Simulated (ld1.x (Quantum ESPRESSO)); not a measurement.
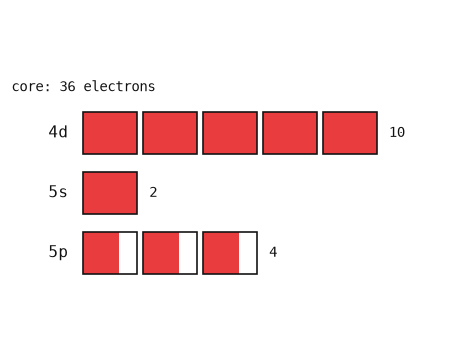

*The valence shells of the reference configuration: a box for each of the 2l + 1 orbitals, shaded by the share of the shell that is filled, with the electron count at the right.*

**Run report: Te, pseudopotential generation**

- system: tellurium (Te, Z = 52), core [Kr], reference valence 4d10 5s2 5p4, valence charge 16.
- method: RRKJ potential, BLYP, scalar-relativistic, made with ld1.x (Quantum ESPRESSO) 7.5

## Input file
```
 &input
   title='Te', zed=52., rel=1, dft='BLYP', iswitch=3,
   config='[Kr] 4d10 4f-2 5s2 5p4',
   nld=4, rlderiv=2.40, eminld=-5.0, emaxld=5.0, deld=0.02
 /
 &inputp
   pseudotype=2, tm=.false., rho0=0.001, lloc=2,
   nlcc=.true.,
   file_pseudopw='Te.UPF', file_wfcaegen='ae.wfc', file_wfcncgen='nc.wfc', file_beta='beta', file_chi='chi'
 /
4
5S  1  0   2.00   0.00  1.85  1.85  0.0
5P  2  1   4.00   0.00  2.20  2.20  0.0
4F  4  3  -2.00   0.50  2.20  2.20  0.0
4D  3  2  10.00   0.00  0.90  0.90  0.0
 &test
   configts(1)='4d10 5s2 5p4'
 /
```

Hardware: 1 CPU thread, shared host.

Command:
```bash
ld1.x < Te.in > Te.out
```

## Log
```
     Program LD1 v.7.5
     --------------------------- All-electron run ----------------------------

     Te
     scalar relativistic calculation

     atomic number is 52.00
     dft =BLYP   lsd =0 sic =0 latt =0  beta=0.20 tr2=1.0E-14
     Exchange-correlation= BLYP
                           (   1   3   1   3   0   0   0)
     mesh =1245 r(mesh) =  99.36066 a.u. xmin = -7.00 dx = 0.01250
     1 Ry =  13.60569312 eV, c = 137.03599908

     n l     nl                  e(Ry)          e(Ha)          e(eV)
     1 0     1S 1( 2.00)     -2325.0500     -1162.5250    -31633.9173
     2 0     2S 1( 2.00)      -356.5376      -178.2688     -4850.9414
     2 1     2P 1( 6.00)      -320.0809      -160.0405     -4354.9228
     3 0     3S 1( 2.00)       -70.9223       -35.4612      -964.9471
     3 1     3P 1( 6.00)       -59.0747       -29.5374      -803.7526
     4 0     4S 1( 2.00)       -12.0598        -6.0299      -164.0818
     4 1     4P 1( 6.00)        -8.3875        -4.1938      -114.1181
     3 2     3D 1(10.00)       -41.1554       -20.5777      -559.9477
     4 2     4D 1(10.00)        -3.0446        -1.5223       -41.4234
     5 0     5S 1( 2.00)        -1.1020        -0.5510       -14.9938
     5 1     5P 1( 4.00)        -0.4260        -0.2130        -5.7954

     final scf error:  8.7E-15 reached in  29 iterations

     Etot =  -13590.281823 Ry,   -6795.140911 Ha, -184905.203933 eV

     Ekin =   14240.123653 Ry,    7120.061827 Ha,  193746.752461 eV
     Encl =  -32874.346157 Ry,  -16437.173079 Ha, -447278.265437 eV
     Eh   =    5396.280373 Ry,    2698.140187 Ha,   73420.134765 eV
     Exc  =    -352.339692 Ry,    -176.169846 Ha,   -4793.825722 eV

     normalization and overlap integrals

     s(1S/1S) =  1.000000  <r> =   0.0278  <r2> =    0.0010  r(max) =   0.0178
     s(2S/2S) =  1.000000  <r> =   0.1198  <r2> =    0.0169  r(max) =   0.1014
     s(2P/2P) =  1.000000  <r> =   0.1047  <r2> =    0.0134  r(max) =   0.0810
     s(3S/3S) =  1.000000  <r> =   0.3222  <r2> =    0.1187  r(max) =   0.2934
     s(3P/3P) =  1.000000  <r> =   0.3203  <r2> =    0.1190  r(max) =   0.2861
     s(4S/4S) =  1.000000  <r> =   0.7645  <r2> =    0.6607  r(max) =   0.7038
     s(4P/4P) =  1.000000  <r> =   0.8211  <r2> =    0.7691  r(max) =   0.7399
     s(3D/3D) =  1.000000  <r> =   0.2968  <r2> =    0.1044  r(max) =   0.2372
     s(4D/4D) =  1.000000  <r> =   0.9726  <r2> =    1.1130  r(max) =   0.8076
     s(5S/5S) =  1.000000  <r> =   2.0803  <r2> =    4.9220  r(max) =   1.7972
     s(5P/5P) =  1.000000  <r> =   2.6831  <r2> =    8.3818  r(max) =   2.1679

     ------------------------ End of All-electron run ------------------------

     --------------------- Generating NC pseudopotential ---------------------

      Generating local pot.: lloc=2, matching radius rcloc =   0.9000

      Computing core charge for nlcc:

       r > 0.58 : true rho core
       r < 0.58 : rho core = a sin(br)/r    a=  32.70  b=   3.72

      Integrated core pseudo-charge :  11.92

      Wfc   5S  rcut= 1.866  Estimated cut-off energy=       13.00 Ry
      Using 4 Bessel functions for this wfc, rho(0) = 0.001
      This function has    0 nodes for 0 < r <    1.866

      Wfc   5P  rcut= 2.223  Estimated cut-off energy=       35.22 Ry
     l=   1 Node at 0.37672352
      This function has    1 nodes for 0 < r <    2.223

 %%%%%%%%%%%%%%%%%%%%%%%%%%%%%%%%%%%%%%%%%%%%%%%%%%%%%%%%%%%%%%%%%%%%%%%%%%%%%%
     Error in routine compute_phi (1):
     phi has nodes before r_c
 %%%%%%%%%%%%%%%%%%%%%%%%%%%%%%%%%%%%%%%%%%%%%%%%%%%%%%%%%%%%%%%%%%%%%%%%%%%%%%

     stopping ...
```

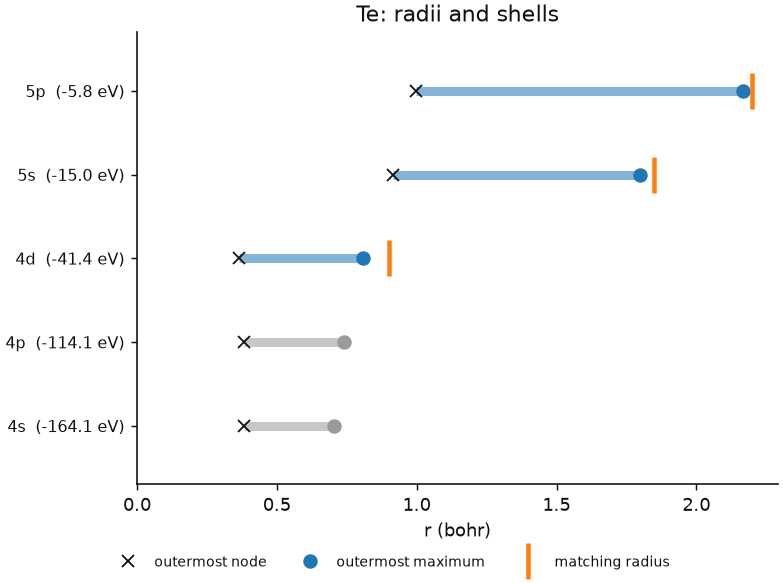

*Outer shells of the all-electron reference atom: each bar runs from the outermost node (or the nucleus) to the outermost maximum of u(r); the tick is the radius chosen for the pseudo-wave. Shells without a tick have no pseudo-wave of their own. Levels, nodes and maxima are from ld1.x, scalar-relativistic.*

- Radii against the shells: 4d: 0.90 bohr, outside the maximum; 5s: 1.85 bohr, outside the maximum; 5p: 2.20 bohr, outside the maximum.

## Outcome

- outcome: ended with an error

## What went wrong

The generator stopped with the message “compute_phi: phi has nodes before r_c”. In words: the RRKJ expansion in Bessel functions gave a pseudo-wave with a node inside its radius.

Timing: the calculation behind this lasted 0.14 s of wall time on one thread (processor not recorded).
